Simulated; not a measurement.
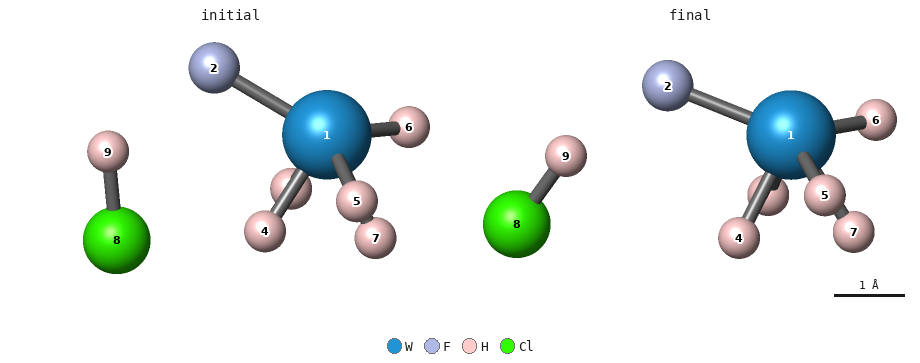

The structure of WH₆ClF before (left) and after (right) a relaxation, at one scale.

A ball-and-stick model, seen at a tilt.

The run was meant to prepare an end point of a later path (reaction) calculation, from a guessed geometry; whether the relaxed structure still is that end point isn't judged here.

All numbers below come from an electronic-structure code, RKS PBE/def2-SVP. (no spin polarisation; force threshold 0.03 eV/Å; at most 50 steps)

Summarise the run.

The largest move after the best rigid fit is that of the Cl atom, 0.90 Å. By element the largest moves are Cl 0.90 Å, H 0.30 Å, F 0.30 Å, W 0.06 Å. Among the contacts that change: F–W 1.879 → 1.916 Å, Cl–H 1.335 → 1.305 Å, H–W 1.696 → 1.686 Å, H–W 1.651 → 1.655 Å. Bond angles that change, for instance: F–W–H 88.2° → 85.3°. The energy falls by 21.4 kJ/mol in 12 geometry steps. The largest force component goes from 1 to 0.018 eV/Å. The forces were under the threshold at step 8 (counted from 0), but the run went on from there. Cost: 27 s on 2 threads of Arm Neoverse V1 (shared host), peak memory 0.13 GiB.
